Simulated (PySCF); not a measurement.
**One shape, several levels: triplet SiH3I**

Aim: a comparison of 6 runs (UHF/3-21G, UB3LYP/def2-TZVP, UBHLYP/def2-TZVP, UM06-2X/def2-TZVP, UM06-L/def2-TZVP, UPBE0/def2-TZVP) of triplet SiH3I. 

The calculation is run with PySCF 2.14.0.

6 further runs of the same task are left out: 1 that didn't finish, 5 set aside as unsound or not needed. Runs told in other sessions of the task aren't counted.

## 1. The structure to begin with

SiH3I: 5 atoms, total charge 0, spin state triplet. SMILES of the parent species: `[SiH3]I`. The shape is that of a PBE0-D4/def2-TZVP optimisation. That shape belongs to the parent species and isn't relaxed for this state.

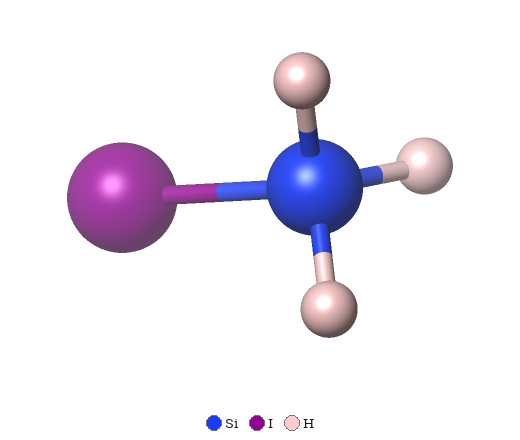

Viewed from a chosen angle; silicon blue, iodine purple, hydrogen pink.

## 2. The energy at UHF/3-21G (run 1)

File run.py:

```python
from pyscf import gto, scf

mol = gto.Mole()
mol.atom = '''
Si    -0.165600     0.069300    -0.077300
I      1.907700    -0.923300     0.737800
H     -1.144400     0.089000     1.033900
H     -0.671300    -0.755700    -1.198400
H      0.123500     1.447000    -0.537300
'''
mol.verbose = 3
mol.max_memory = 1860
mol.charge = 0
mol.spin = 2
mol.basis = '3-21g'
mol.build()

calc0 = scf.UHF(mol)
calc0.conv_tol = 1e-10
calc0.kernel()
if not calc0.converged:
    calc0 = calc0.newton().run(calc0.mo_coeff, calc0.mo_occ)

e_tot = calc0.e_tot
print('Final energy', e_tot)
```

Launch:

```bash
$ OMP_NUM_THREADS=1 python run.py
```

The program printed:

```text
WARN: HOMO 0.0289465398352604 >= LUMO -0.352902646028943

converged SCF energy = -7176.25151873819  <S^2> = 2.0074541  2S+1 = 3.0049653
Final energy -7176.251518738194
```

Wall time 0.78 s (1 thread of Arm Neoverse V2, shared host); peak memory 0.12 GiB.

## 3. A single-point energy at UB3LYP/def2-TZVP (core potential) (run 2)

File input.py:

```python
from pyscf import gto, dft

mol = gto.Mole()
mol.atom = '''
Si      -0.165600       0.069300      -0.077300
I        1.907700      -0.923300       0.737800
H       -1.144400       0.089000       1.033900
H       -0.671300      -0.755700      -1.198400
H        0.123500       1.447000      -0.537300
'''
mol.spin = 2
mol.max_memory = 1860
mol.basis = 'def2-tzvp'
mol.verbose = 3
mol.ecp = {'I': 'def2-svp'}
mol.build()

ks = dft.UKS(mol, xc='b3lyp')
ks.grids.level = 5
ks.conv_tol = 1e-10
ks.kernel()
if not ks.converged:
    ks = ks.newton().run(ks.mo_coeff, ks.mo_occ)

e_tot = ks.e_tot
print('E(%s) = %.9f' % ('B3LYP', e_tot))
```

Launch:

```bash
$ OMP_NUM_THREADS=1 python input.py
```

The program printed:

```text
WARN: HOMO -0.528815659979725 >= LUMO -0.640254614019504

WARN: HOMO -0.0520232518647545 >= LUMO -0.057955608880066

WARN: HOMO -0.0821563024134269 >= LUMO -0.106792681787092

WARN: HOMO -0.133162813982376 >= LUMO -0.207234155485772

WARN: HOMO -0.0691422929212856 >= LUMO -0.250125218406344

WARN: HOMO -0.0995657454686204 >= LUMO -0.268199299284568

WARN: HOMO -0.0951820450200904 >= LUMO -0.246619455337241

WARN: HOMO -0.0959311478627549 >= LUMO -0.245732961766627

WARN: HOMO -0.0964173387502154 >= LUMO -0.24560469122569

WARN: HOMO -0.0963252724688015 >= LUMO -0.245338904805035

WARN: HOMO -0.0962591277619288 >= LUMO -0.245141664454611

WARN: HOMO -0.0963062586288298 >= LUMO -0.245132441591819

WARN: HOMO -0.0963006311787938 >= LUMO -0.245134973910905

WARN: HOMO -0.0962975558104733 >= LUMO -0.245134905627839

WARN: HOMO -0.0962998785302654 >= LUMO -0.245133603043427

WARN: HOMO -0.0962987456618249 >= LUMO -0.245133356179841

WARN: HOMO -0.0962987740464837 >= LUMO -0.245133546878554

WARN: HOMO -0.0962988581337304 >= LUMO -0.245133489104284

converged SCF energy = -588.967346600867  <S^2> = 2.0033919  2S+1 = 3.0022604
E(B3LYP) = -588.967346601
```

Wall time 35 s (1 thread of Arm Neoverse V2, shared host); peak memory 0.55 GiB.

Runs 3 to 5 aren't shown in full; the table further down has their settings and results.

## 4. A single-point energy at UPBE0/def2-TZVP (core potential) (run 6)

File calc.py:

```python
from pyscf import gto, dft

mol = gto.M(
    atom='''
Si    -0.312939     0.130958    -0.146076
I      3.605031    -1.744784     1.394240
H     -2.162603     0.168186     1.953788
H     -1.268573    -1.428066    -2.264648
H      0.233381     2.734434    -1.015350
''',
    verbose=3,
    basis='def2-tzvp',
    ecp={'I': 'def2-svp'},
    max_memory=1860,
    unit='bohr',
    spin=2,
)

mf = dft.UKS(mol, xc='pbe0')
mf.grids.level = 5
mf.conv_tol = 1e-10
mf.kernel()
if not mf.converged:
    mf = mf.newton().run(mf.mo_coeff, mf.mo_occ)

energy = mf.e_tot
print('E(%s) = %.9f' % ('PBE0', energy))
```

Launch:

```bash
$ OMP_NUM_THREADS=1 python calc.py
```

The program printed:

```text
WARN: HOMO -0.527971275290465 >= LUMO -0.644403744557504

WARN: HOMO -0.0783458691876606 >= LUMO -0.104883537931189

WARN: HOMO -0.124511658868046 >= LUMO -0.209783494609088

WARN: HOMO -0.0741636102297775 >= LUMO -0.245164653036529

WARN: HOMO -0.105817330799411 >= LUMO -0.257266256553535

WARN: HOMO -0.103187902900103 >= LUMO -0.235087559483239

WARN: HOMO -0.103517296855031 >= LUMO -0.233120361298947

WARN: HOMO -0.104060607607693 >= LUMO -0.232985400427328

WARN: HOMO -0.103947914883463 >= LUMO -0.232658769097099

WARN: HOMO -0.103886627735832 >= LUMO -0.232450477962695

WARN: HOMO -0.103934326994022 >= LUMO -0.23243229760958

WARN: HOMO -0.10393076924619 >= LUMO -0.232435510425679

WARN: HOMO -0.10392677674966 >= LUMO -0.232431629607469

WARN: HOMO -0.103928459217471 >= LUMO -0.23243014101798

WARN: HOMO -0.103926805622251 >= LUMO -0.23242936281092

WARN: HOMO -0.103927457822678 >= LUMO -0.23243095707978

WARN: HOMO -0.10392736585348 >= LUMO -0.232430809001857

WARN: HOMO -0.103927442419959 >= LUMO -0.232430898944036

WARN: HOMO -0.103927384176075 >= LUMO -0.232430985449684

converged SCF energy = -588.735546908086  <S^2> = 2.0051324  2S+1 = 3.0034197
E(PBE0) = -588.735546908
```

Wall time 38 s (1 thread of Arm Neoverse V2, shared host); peak memory 0.55 GiB.

## 5. All runs side by side

```
run                               level  core potential  integration grid   energy (Eh)  dipole moment (D)  HOMO energy (eV)   ⟨S²⟩  wall time
  1                           UHF/3-21G               –                 –  -7176.251519               2.80             -4.46  2.007     0.78 s
  2   UB3LYP/def2-TZVP (core potential)        def2-svp                 5   -588.967347               1.44             -2.62  2.003       35 s
  3   UBHLYP/def2-TZVP (core potential)        def2-svp                 5   -588.792479               1.73             -3.36  2.006       42 s
  4  UM06-2X/def2-TZVP (core potential)        def2-svp                 5   -588.744325               1.96             -3.50  2.007    1.8 min
  5   UM06-L/def2-TZVP (core potential)        def2-svp                 5   -589.014343               1.32             -1.86  2.006    2.8 min
  6    UPBE0/def2-TZVP (core potential)        def2-svp                 5   -588.735547               1.56             -2.83  2.005       38 s
```

## 6. Outcome

```
                                 quantity          value
                      run 6: total energy  -588.73555 Eh
                     run 6: dipole moment         1.56 D
run 6: HOMO energy (highest over α and β)       -2.83 eV
                              run 6: ⟨S²⟩          2.005
```

In words: The dipole moment (its size) runs from 1.32 D (UM06-L/def2-TZVP) to 2.80 D (UHF/3-21G). The two ends differ in method and basis and core potential. Totals of different functionals can't be ranked against each other. Some runs of one species differ in core potentials or relativity; totals across that change don't compare. In run 1 relativity is left out where basis or elements ask for it. All runs together took 6.5 min, the longest 2.8 min.
